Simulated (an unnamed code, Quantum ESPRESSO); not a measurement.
# 2H-HfBr2, 1 layer: response to a perpendicular field, part 3 of 6

Aim: how 2H-HfBr2, 1 layer screens a field along its normal, and what the field does to its bands.

Quantum ESPRESSO 7.5; plane-wave DFT, vdW-DF-cx, GBRV ultrasoft pseudopotentials made under PBE; geometry and cross-check by the unnamed code with PAW datasets.

So far. Step 3 (SCF with pw.x: no field): The run needed 12 iterations to bring the estimated error under 1e-09 Ry; the largest force on any atom, held or free, is 0.28 eV/Å. Step 4 (Electrostatic potential): The vacuum is flat to 0.6 meV/Å, so its level is well defined. Inside the slab the curve depends on the local part of the pseudopotentials; only the vacuum level has a meaning of its own.

## (5) Band structure: no field

The density is frozen and the levels are solved along a path.

f0.bands.in reads:

```
&control
  prefix = 'f0.bands'
  outdir = './out'
  pseudo_dir = './pseudo'
  calculation = 'bands'
  tefield = .true.
  dipfield = .true.
/
&system
  ibrav = 0
  nat = 3
  ntyp = 2
  ecutwfc = 40
  ecutrho = 200
  input_dft = 'vdw-df-cx'
  occupations = 'smearing'
  smearing = 'fd'
  degauss = 0.004
  edir = 3
  emaxpos = 0.97
  eopreg = 0.04
  eamp = 0.0
  nbnd = 19
/
&electrons
  conv_thr = 1e-07
  mixing_beta = 0.4
  electron_maxstep = 120
  mixing_mode = 'local-TF'
/
ATOMIC_SPECIES
  Br  79.9040  br_pbe_v1.4.uspp.F.UPF
  Hf  178.4900  hf_pbe_v1.uspp.F.UPF
CELL_PARAMETERS angstrom
  3.50095806707514 0.00000000000000 0.00000000000000
  -1.75047903353757 3.03191862367114 0.00000000000000
  0.00000000000000 0.00000000000000 20.74153905230000
ATOMIC_POSITIONS crystal
  Br  0.333333333333 0.666666666667 0.410931865608
  Hf  -0.000000000000 -0.000000000000 0.500000032732
  Br  0.333333333333 0.666666666667 0.589068101660
K_POINTS crystal_b
4
  0.0000000000 0.0000000000 0.0000000000 14
  0.5000000000 0.0000000000 0.0000000000 14
  0.3333333333 0.3333333333 0.0000000000 14
  0.0000000000 0.0000000000 0.0000000000 1
```

The run is started by

```sh
> cp -r out/f0.save out/f0.bands.save
> cp out/f0.xml out/f0.bands.xml
> OMP_NUM_THREADS=1 mpirun -n 4 pw.x -nk 4 -in f0.bands.in > f0.bands.out
```

The program printed:

```text
[banner, memory and clock lines left out]
Program PWSCF v.7.5 starts

          URL

     Presently no symmetry can be used with electric field

     IMPORTANT: XC functional enforced from input :
     Exchange-correlation= VDW-DF-CX
                           (   1   4  27   0   1   0   0)
     Any further DFT definition will be discarded
     Please, verify this is what you really want

     Atomic positions and unit cell read from directory:
     ./out/f0.bands.save/

     G-vector sticks info

     bravais-lattice index     =            0
     lattice parameter (alat)  =       6.6159  a.u.
     unit-cell volume          =    1485.7373 (a.u.)^3
     number of atoms/cell      =            3
     number of atomic types    =            2
     number of electrons       =        26.00
     number of Kohn-Sham states=           19
     kinetic-energy cutoff     =      40.0000  Ry
     charge density cutoff     =     200.0000  Ry
     Exchange-correlation= VDW-DF-CX
                           (   1   4  27   0   1   0   0)

     celldm(1)=   6.615852  celldm(2)=   0.000000  celldm(3)=   0.000000
     celldm(4)=   0.000000  celldm(5)=   0.000000  celldm(6)=   0.000000

     crystal axes: (cart. coord. in units of alat)
               a(1) = (   1.000000   0.000000   0.000000 )
               a(2) = (  -0.500000   0.866025   0.000000 )
               a(3) = (   0.000000   0.000000   5.924532 )

     reciprocal axes: (cart. coord. in units 2 pi/alat)
               b(1) = (  1.000000  0.577350 -0.000000 )
               b(2) = (  0.000000  1.154701  0.000000 )
               b(3) = (  0.000000 -0.000000  0.168790 )

     PseudoPot. # 1 for Br read from file:
     ./pseudo/br_pbe_v1.4.uspp.F.UPF
     Pseudo is Ultrasoft + core correction, Zval =  7.0
     Generated by new atomic code, or converted to UPF format
     Using radial grid of  879 points,  6 beta functions with:
                l(1) =   0
                l(2) =   0
                l(3) =   1
                l(4) =   1
                l(5) =   2
                l(6) =   2
     Q(r) pseudized with  8 coefficients,  rinner =    1.100   1.100   1.100
                                                       1.100   1.100

     PseudoPot. # 2 for Hf read from file:
     ./pseudo/hf_pbe_v1.uspp.F.UPF
     Pseudo is Ultrasoft + core correction, Zval = 12.0
     Generated by new atomic code, or converted to UPF format
     Using radial grid of  921 points,  8 beta functions with:
                l(1) =   0
                l(2) =   0
                l(3) =   0
                l(4) =   1
                l(5) =   1
                l(6) =   2
                l(7) =   2
                l(8) =   3
     Q(r) pseudized with  6 coefficients,  rinner =    1.200   1.200   1.200
                                                       1.200   1.200   1.200
                                                       1.200

     atomic species   valence    mass     pseudopotential
     Br                7.00    79.90400     Br( 1.00)
     Hf               12.00   178.49000     Hf( 1.00)

     No symmetry found

   Cartesian axes

     site n.     atom                  positions (alat units)
         1        Br     tau(   1) = (  -0.0000000   0.5773503   2.4345791  )
         2        Hf     tau(   2) = (   0.0000000   0.0000000   2.9622663  )
         3        Br     tau(   3) = (  -0.0000000   0.5773503   3.4899530  )

     number of k points=    43  Fermi-Dirac smearing, width (Ry)=  0.0040
                       cart. coord. in units 2pi/alat
        k(    1) = (   0.0000000   0.0000000   0.0000000), wk =   0.0465116
        k(    2) = (   0.0357143   0.0206197   0.0000000), wk =   0.0465116
        k(    3) = (   0.0714286   0.0412393   0.0000000), wk =   0.0465116
        k(    4) = (   0.1071429   0.0618590   0.0000000), wk =   0.0465116
        k(    5) = (   0.1428571   0.0824786   0.0000000), wk =   0.0465116
        k(    6) = (   0.1785714   0.1030983   0.0000000), wk =   0.0465116
        k(    7) = (   0.2142857   0.1237179   0.0000000), wk =   0.0465116
        k(    8) = (   0.2500000   0.1443376   0.0000000), wk =   0.0465116
        k(    9) = (   0.2857143   0.1649572   0.0000000), wk =   0.0465116
        k(   10) = (   0.3214286   0.1855769   0.0000000), wk =   0.0465116
        k(   11) = (   0.3571429   0.2061965   0.0000000), wk =   0.0465116
        k(   12) = (   0.3928571   0.2268162   0.0000000), wk =   0.0465116
        k(   13) = (   0.4285714   0.2474358   0.0000000), wk =   0.0465116
        k(   14) = (   0.4642857   0.2680555   0.0000000), wk =   0.0465116
        k(   15) = (   0.5000000   0.2886751   0.0000000), wk =   0.0465116
        k(   16) = (   0.4880952   0.3092948   0.0000000), wk =   0.0465116
        k(   17) = (   0.4761905   0.3299144   0.0000000), wk =   0.0465116
        k(   18) = (   0.4642857   0.3505341   0.0000000), wk =   0.0465116
        k(   19) = (   0.4523810   0.3711537   0.0000000), wk =   0.0465116
        k(   20) = (   0.4404762   0.3917734   0.0000000), wk =   0.0465116
        k(   21) = (   0.4285714   0.4123930   0.0000000), wk =   0.0465116
        k(   22) = (   0.4166667   0.4330127   0.0000000), wk =   0.0465116
        k(   23) = (   0.4047619   0.4536324   0.0000000), wk =   0.0465116
        k(   24) = (   0.3928571   0.4742520   0.0000000), wk =   0.0465116
        k(   25) = (   0.3809524   0.4948717   0.0000000), wk =   0.0465116
        k(   26) = (   0.3690476   0.5154913   0.0000000), wk =   0.0465116
        k(   27) = (   0.3571429   0.5361110   0.0000000), wk =   0.0465116
        k(   28) = (   0.3452381   0.5567306   0.0000000), wk =   0.0465116
        k(   29) = (   0.3333333   0.5773503   0.0000000), wk =   0.0465116
        k(   30) = (   0.3095238   0.5361110   0.0000000), wk =   0.0465116
        k(   31) = (   0.2857143   0.4948717   0.0000000), wk =   0.0465116
        k(   32) = (   0.2619048   0.4536324   0.0000000), wk =   0.0465116
        k(   33) = (   0.2380952   0.4123930   0.0000000), wk =   0.0465116
        k(   34) = (   0.2142857   0.3711537   0.0000000), wk =   0.0465116
        k(   35) = (   0.1904762   0.3299144   0.0000000), wk =   0.0465116
        k(   36) = (   0.1666667   0.2886751   0.0000000), wk =   0.0465116
        k(   37) = (   0.1428571   0.2474358   0.0000000), wk =   0.0465116
        k(   38) = (   0.1190476   0.2061965   0.0000000), wk =   0.0465116
        k(   39) = (   0.0952381   0.1649572   0.0000000), wk =   0.0465116
        k(   40) = (   0.0714286   0.1237179   0.0000000), wk =   0.0465116
        k(   41) = (   0.0476190   0.0824786   0.0000000), wk =   0.0465116
[...]
-5.2235  -4.1098  -3.8229  -3.2521  -0.4011   2.8336   2.9594   3.8125
     3.9157   4.1045   4.3589

          k = 0.4286 0.2474 0.0000 (  6350 PWs)   bands (ev):

   -62.2378 -31.0947 -31.0399 -30.8564 -16.1225 -16.0668  -6.5218  -5.8302
    -5.1473  -4.1128  -3.8798  -3.2725  -0.4191   2.9929   2.9952   3.8428
     4.1503   4.3467   4.7425

          k = 0.4643 0.2681 0.0000 (  6344 PWs)   bands (ev):

   -62.2375 -31.0927 -31.0488 -30.8585 -16.0847 -16.0479  -6.6186  -5.9184
    -5.0994  -4.1139  -3.9145  -3.2853  -0.4247   3.0151   3.0648   3.8599
     4.3130   4.6441   5.1075

          k = 0.5000 0.2887 0.0000 (  6326 PWs)   bands (ev):

   -62.2373 -31.0920 -31.0517 -30.8592 -16.0718 -16.0414  -6.6514  -5.9482
    -5.0831  -4.1141  -3.9261  -3.2897  -0.4256   3.0214   3.0825   3.8654
     4.3718   4.9405   4.9980

          k = 0.4881 0.3093 0.0000 (  6330 PWs)   bands (ev):

   -62.2373 -31.0919 -31.0513 -30.8601 -16.0705 -16.0407  -6.6454  -5.9457
    -5.0815  -4.1164  -3.9364  -3.3146  -0.4103   3.0367   3.0934   3.8494
     4.3273   4.9573   5.0298

          k = 0.4762 0.3299 0.0000 (  6326 PWs)   bands (ev):

   -62.2373 -31.0916 -31.0500 -30.8628 -16.0667 -16.0385  -6.6273  -5.9383
    -5.0767  -4.1246  -3.9653  -3.3870  -0.3660   3.0805   3.1238   3.8058
     4.2288   4.9375   5.1611

          k = 0.4643 0.3505 0.0000 (  6342 PWs)   bands (ev):

   -62.2372 -31.0913 -31.0479 -30.8671 -16.0605 -16.0350  -6.5975  -5.9262
    -5.0690  -4.1430  -4.0064  -3.5005  -0.2964   3.1447   3.1670   3.7484
     4.1198   4.8936   5.3378

          k = 0.4524 0.3712 0.0000 (  6332 PWs)   bands (ev):

   -62.2371 -31.0907 -31.0449 -30.8730 -16.0521 -16.0302  -6.5563  -5.9098
    -5.0588  -4.1813  -4.0463  -3.6470  -0.2064   3.2117   3.2118   3.7003
     4.0229   4.8348   5.5314

          k = 0.4405 0.3918 0.0000 (  6344 PWs)   bands (ev):

   -62.2370 -31.0901 -31.0412 -30.8804 -16.0418 -16.0243  -6.5041  -5.8897
    -5.0464  -4.2465  -4.0739  -3.8174  -0.1004   3.2429   3.2480   3.6976
     3.9504   4.7674   5.7255

          k = 0.4286 0.4124 0.0000 (  6344 PWs)   bands (ev):

   -62.2369 -31.0894 -31.0366 -30.8889 -16.0301 -16.0177  -6.4416  -5.8665
    -5.0325  -4.3310  -4.0917  -4.0033   0.0174   3.2293   3.2471   3.7648
     3.9072   4.6996   5.9051

          k = 0.4167 0.4330 0.0000 (  6330 PWs)   bands (ev):

   -62.2367 -31.0887 -31.0313 -30.8984 -16.0174 -16.0105  -6.3696  -5.8414
    -5.0178  -4.4244  -4.1974  -4.1052   0.1436   3.1739   3.2214   3.8812
     3.8837   4.6427   6.0623

          k = 0.4048 0.4536 0.0000 (  6330 PWs)   bands (ev):

   -62.2366 -31.0879 -31.0255 -30.9086 -16.0043 -16.0030  -6.2894  -5.8155
    -5.0032  -4.5188  -4.3930  -4.1171   0.2745   3.1073   3.1750   3.8587
     4.0172   4.6084   6.2039

          k = 0.3929 0.4743 0.0000 (  6336 PWs)   bands (ev):

   -62.2364 -31.0872 -31.0191 -30.9193 -15.9957 -15.9913  -6.2027  -5.7907
    -4.9896  -4.6081  -4.5836  -4.1280   0.4054   3.0428   3.1210   3.8148
     4.1540   4.6019   6.3367

          k = 0.3810 0.4949 0.0000 (  6340 PWs)   bands (ev):

   -62.2363 -31.0864 -31.0123 -30.9302 -15.9890 -15.9791  -6.1119  -5.7685
    -4.9794  -4.7618  -4.6873  -4.1382   0.5304   2.9867   3.0707   3.7498
     4.2799   4.6167   6.3784

          k = 0.3690 0.5155 0.0000 (  6340 PWs)   bands (ev):

   -62.2362 -31.0858 -31.0053 -30.9406 -15.9830 -15.9684  -6.0212  -5.7510
    -4.9872  -4.9066  -4.7520  -4.1472   0.6417   2.9419   3.0333   3.6725
     4.3859   4.6397   6.3419

          k = 0.3571 0.5361 0.0000 (  6352 PWs)   bands (ev):

   -62.2361 -31.0854 -30.9985 -30.9502 -15.9783 -15.9599  -5.9383  -5.7392
    -5.0804  -4.9415  -4.7989  -4.1547   0.7301   2.9097   3.0157   3.5945
     4.4656   4.6595   6.2936

          k = 0.3452 0.5567 0.0000 (  6358 PWs)   bands (ev):

   -62.2360 -31.0851 -30.9929 -30.9576 -15.9753 -15.9543  -5.8767  -5.7334
    -5.1703  -4.9408  -4.8264  -4.1597   0.7866   2.8906   3.0182   3.5300
     4.5144   4.6704   6.2616

          k = 0.3333 0.5774 0.0000 (  6348 PWs)   bands (ev):

   -62.2360 -31.0850 -30.9905 -30.9605 -15.9742 -15.9523  -5.8537  -5.7321
    -5.2034  -4.9399  -4.8352  -4.1616   0.8058   2.8844   3.0259   3.5015
     4.5307   4.6730   6.2515

          k = 0.3095 0.5361 0.0000 (  6335 PWs)   bands (ev):

   -62.2361 -31.0854 -30.9970 -30.9512 -15.9791 -15.9615  -5.9195  -5.7303
    -5.1035  -4.9370  -4.8068  -4.1520   0.7380   2.9071   2.9484   3.6478
     4.4707   4.6768   6.2574

          k = 0.2857 0.4949 0.0000 (  6333 PWs)   bands (ev):

   -62.2364 -31.0871 -31.0048 -30.9342 -15.9949 -15.9913  -6.0116  -5.7057
    -5.0372  -4.8017  -4.7413  -4.1181   0.5781   2.7526   2.9664   3.9692
     4.3141   4.7246   5.7413

          k = 0.2619 0.4536 0.0000 (  6339 PWs)   bands (ev):

   -62.2370 -31.0900 -31.0073 -30.9160 -16.0438 -16.0224  -6.0472  -5.6368
    -5.0951  -4.6621  -4.5329  -4.0543   0.3921   2.5159   3.0432   4.1030
     4.2343   4.8140   5.1345

          k = 0.2381 0.4124 0.0000 (  6365 PWs)   bands (ev):

   -62.2378 -31.0942 -31.0027 -30.8979 -16.1186 -16.0613  -6.0046  -5.5130
    -5.1933  -4.5811  -4.2460  -3.9606   0.2250   2.2755   3.1090   3.8803
     4.3135   4.4971   4.9283

          k = 0.2143 0.3712 0.0000 (  6365 PWs)   bands (ev):

   -62.2388 -31.0996 -30.9906 -30.8806 -16.2128 -16.1099  -5.8845  -5.3330
    -5.3179  -4.4994  -3.9668  -3.8426   0.1010   2.0543   3.1205   3.6913
     3.9775   4.1532   4.4399

          k = 0.1905 0.3299 0.0000 (  6351 PWs)   bands (ev):

   -62.2399 -31.1059 -30.9719 -30.8645 -16.3216 -16.1657  -5.7278  -5.4255
    -5.1041  -4.4118  -3.7109  -3.7079   0.0290   1.8683   3.0370   3.5076
     3.5707   3.7762   4.0086

          k = 0.1667 0.2887 0.0000 (  6327 PWs)   bands (ev):

   -62.2412 -31.1129 -30.9477 -30.8499 -16.4388 -16.2256  -5.7538  -5.2960
    -4.8468  -4.3056  -3.5622  -3.4913   0.0055   1.7282   2.8830   3.0919
     3.3500   3.4741   3.6550

          k = 0.1429 0.2474 0.0000 (  6333 PWs)   bands (ev):

   -62.2426 -31.1203 -30.9201 -30.8371 -16.5575 -16.2862  -5.9208  -4.9717
    -4.6087  -4.1469  -3.4098  -3.3167   0.0163   1.6418   2.7135   2.7352
     2.9657   3.2662   3.4664

          k = 0.1190 0.2062 0.0000 (  6353 PWs)   bands (ev):

   -62.2439 -31.1275 -30.8911 -30.8263 -16.6711 -16.3441  -6.1028  -4.5822
    -4.4499  -3.8948  -3.2547  -3.1901   0.0384   1.6162   2.4407   2.5552
     2.6535   3.0336   3.3454

          k = 0.0952 0.1650 0.0000 (  6381 PWs)   bands (ev):

   -62.2452 -31.1342 -30.8631 -30.8175 -16.7733 -16.3961  -6.2736  -4.3625
    -4.1632  -3.5804  -3.1075  -3.1036   0.0484   1.6542   2.2075   2.4146
     2.4219   2.8703   3.1718

          k = 0.0714 0.1237 0.0000 (  6381 PWs)   bands (ev):

   -62.2463 -31.1398 -30.8381 -30.8106 -16.8587 -16.4395  -6.4195  -4.3123
    -3.7480  -3.2658  -3.0598  -2.9662   0.0359   1.7368   2.0395   2.2661
     2.2934   2.7912   2.8741

          k = 0.0476 0.0825 0.0000 (  6393 PWs)   bands (ev):

   -62.2471 -31.1442 -30.8186 -30.8057 -16.9228 -16.4721  -6.5306  -4.2829
    -3.3806  -3.0358  -2.9989  -2.8546   0.0092   1.7791   1.9897   2.1709
     2.1977   2.5827   2.7878

          k = 0.0238 0.0412 0.0000 (  6409 PWs)   bands (ev):

   -62.2476 -31.1470 -30.8062 -30.8028 -16.9626 -16.4923  -6.6001  -4.2674
    -3.1193  -3.0258  -2.8193  -2.7813  -0.0155   1.7360   2.0600   2.1199
     2.1363   2.3530   2.8269

          k = 0.0000 0.0000 0.0000 (  6391 PWs)   bands (ev):

   -62.2478 -31.1479 -30.8018 -30.8018 -16.9761 -16.4991  -6.6237  -4.2625
    -3.0233  -3.0233  -2.7557  -2.7557  -0.0253   1.7123   2.1034   2.1034
     2.1152   2.2614   2.8520

     XML data file, pseudopotentials, collected wavefunctions

Note: The following floating-point exceptions are signalling: IEEE_UNDERFLOW_FLAG
Note: The following floating-point exceptions are signalling: IEEE_UNDERFLOW_FLAG
Note: The following floating-point exceptions are signalling: IEEE_UNDERFLOW_FLAG
Note: The following floating-point exceptions are signalling: IEEE_UNDERFLOW_FLAG
[key lines of the parts left out:]
Dipole field          0.0000 Ry au,
```

Read from the output:

| Item | Value |
| --- | --- |
| valence top, on the run's zero | 0.8058 eV |
| conduction bottom, on the run's zero | 1.616 eV |
| gap by band count | 0.8104 eV |

Band numbers count within the set of bands kept for display. The electronic bands at the labelled points (eV, zero at the highest filled level of the SCF mesh; v1 is the highest filled band, c1 the lowest empty one):

| point | v4 | v3 | v2 | v1 | c1 | c2 | c3 | c4 |
| --- | --- | --- | --- | --- | --- | --- | --- | --- |
| Γ | -3.83 | -3.56 | -3.56 | -0.83 | 0.91 | 1.30 | 1.30 | 1.31 |
| M | -4.92 | -4.73 | -4.10 | -1.23 | 2.22 | 2.28 | 3.06 | 3.57 |
| K | -5.75 | -5.64 | -4.97 | 0.00 | 2.08 | 2.22 | 2.70 | 3.72 |
| Γ | -3.83 | -3.56 | -3.56 | -0.83 | 0.91 | 1.30 | 1.30 | 1.31 |

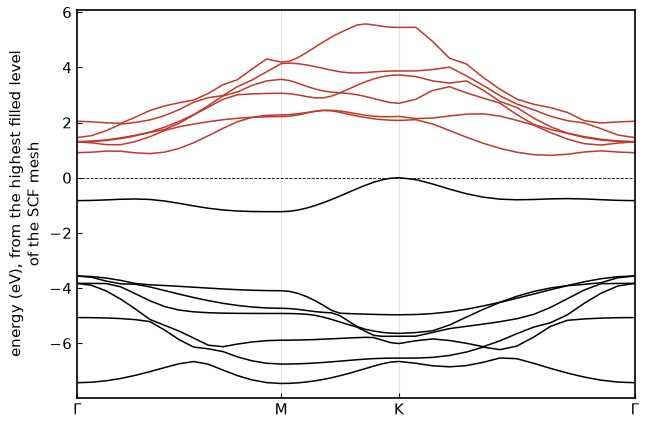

Electronic bands along the path; lines of filled and empty bands in two colours.

Along this path the valence top lies at K and the conduction bottom between K and Γ.

## (6) Self-consistent run: field 0.1 V/Å

eamp is the field in Hartree atomic units (1 a.u. = 51.42 V/Å). With dipfield on, it is the field in the vacuum beside an isolated sheet. The run starts from the density of the one before.

f1.in reads:

```
&control
  prefix = 'f1'
  outdir = './out'
  pseudo_dir = './pseudo'
  calculation = 'scf'
  tprnfor = .true.
  tefield = .true.
  dipfield = .true.
/
&system
  ibrav = 0
  nat = 3
  ntyp = 2
  ecutwfc = 40
  ecutrho = 200
  input_dft = 'vdw-df-cx'
  occupations = 'smearing'
  smearing = 'fd'
  degauss = 0.004
  edir = 3
  emaxpos = 0.97
  eopreg = 0.04
  eamp = 0.00194469
/
&electrons
  conv_thr = 1e-09
  mixing_beta = 0.4
  electron_maxstep = 120
  mixing_mode = 'plain'
  startingpot = 'file'
/
ATOMIC_SPECIES
  Br  79.9040  br_pbe_v1.4.uspp.F.UPF
  Hf  178.4900  hf_pbe_v1.uspp.F.UPF
CELL_PARAMETERS angstrom
  3.50095806707514 0.00000000000000 0.00000000000000
  -1.75047903353757 3.03191862367114 0.00000000000000
  0.00000000000000 0.00000000000000 20.74153905230000
ATOMIC_POSITIONS crystal
  Br  0.333333333333 0.666666666667 0.410931865608
  Hf  -0.000000000000 -0.000000000000 0.500000032732
  Br  0.333333333333 0.666666666667 0.589068101660
K_POINTS automatic
  12 12 1 0 0 0
```

The run is started by

```sh
> cp -r out/f0.save out/f1.save
> OMP_NUM_THREADS=1 mpirun -n 4 pw.x -nk 4 -in f1.in > f1.out
```

The program printed:

```text
[banner, memory and clock lines left out]
Program PWSCF v.7.5 starts
[...]
number of electrons       =        26.00
     number of Kohn-Sham states=           17
     kinetic-energy cutoff     =      40.0000  Ry
     charge density cutoff     =     200.0000  Ry
[...]
number of k points=    74  Fermi-Dirac smearing, width (Ry)=  0.0040
[...]
Dense  grid:    70923 G-vectors     FFT dimensions: (  30,  30, 180)
[...]
The initial density is read from file :
[...]
negative rho (up, down):  1.090E-01 0.000E+00
[...]
Starting wfcs are   21 randomized atomic wfcs
[...]
negative rho (up, down):  1.090E-01 0.000E+00
[...]
estimated scf accuracy    <       0.00439666 Ry
[...]
negative rho (up, down):  1.090E-01 0.000E+00
[...]
estimated scf accuracy    <       0.01313016 Ry
[...]
negative rho (up, down):  1.090E-01 0.000E+00
[...]
estimated scf accuracy    <       0.00002640 Ry
[...]
negative rho (up, down):  1.090E-01 0.000E+00
[...]
estimated scf accuracy    <       0.00002245 Ry
[...]
negative rho (up, down):  1.090E-01 0.000E+00
[...]
estimated scf accuracy    <       0.00000024 Ry
[...]
negative rho (up, down):  1.090E-01 0.000E+00
[...]
estimated scf accuracy    <       0.00000017 Ry
[...]
negative rho (up, down):  1.090E-01 0.000E+00
[...]
estimated scf accuracy    <       0.00000006 Ry
[...]
negative rho (up, down):  1.090E-01 0.000E+00
[...]
Computed dipole along edir(3) :
        Dipole                0.0645 Ry au,          0.1640 Debye
        Dipole field          0.0005 Ry au,
        E field amplitude [Ha a.u.]:  1.9447E-03
        Potential amp.        0.1053 Ry
        Total length         37.6280 bohr
[...]
the Fermi energy is     1.1464 ev
!    total energy              =    -251.48328735 Ry
     estimated scf accuracy    <          3.6E-10 Ry
     smearing contrib. (-TS)   =      -0.00000456 Ry
     internal energy E=F+TS    =    -251.48328279 Ry
[...]
one-electron contribution =    -861.64183414 Ry
     hartree contribution      =     432.35455715 Ry
     xc contribution           =    -126.66278131 Ry
     ewald contribution        =     304.46699123 Ry
     electric field correction =      -0.00021572 Ry
     convergence has been achieved in   8 iterations
     negative rho (up, down):  1.090E-01 0.000E+00
[...]
Total force =     0.015391     Total SCF correction =     0.000021
[...]
```

Read from the output:

```
free energy                          : -3421.6044 eV
Fermi energy                         : 1.146 eV
dipole along the normal              : 0.03414 e·Å
valence top, on the run's zero       : 0.8174 eV
conduction bottom, on the run's zero : 1.497 eV
gap by band count                    : 0.6794 eV
```

The dipole goes from 0.0000 to 0.0341 e Å, 0.3412 e Å per V/Å.

## (7) Potential by pp.x

f1.pot.in reads:

```
&inputpp
  prefix = 'f1'
  outdir = './out'
  filplot = 'f1.pot.dat'
  plot_num = 11
/
```

The run is started by

```sh
> OMP_NUM_THREADS=1 mpirun -n 4 pp.x -in f1.pot.in > f1.pot.out
```

Read from the output:

* slope of the potential above: 0.1004 eV/Å
* upper vacuum line continued to the top atoms, over the valence top: 3.520 eV
* slope of the potential below: 0.09882 eV/Å
* lower vacuum line continued to the bottom atoms, over the valence top: 3.728 eV

The slope in the vacuum is 0.100 eV/Å for an applied 0.10 V/Å, as it should be.

(Continued in part 4 of 6.)

[Logs are printed without paths, hosts, clocks, repeated set-up lines and the standing remarks that a program may print on its own settings, such as how far it seeks lower states.]

[Hosts, paths, dates, database ids (printed as entryN), source tags and the programs' standing remarks are cut or masked in the printed files.]

[Maps of the electrostatic potential energy from the unnamed code leave out the sawtooth potential of an applied field or a dipole correction, so their vacuum need not be flat; planar profiles and work functions include it.]
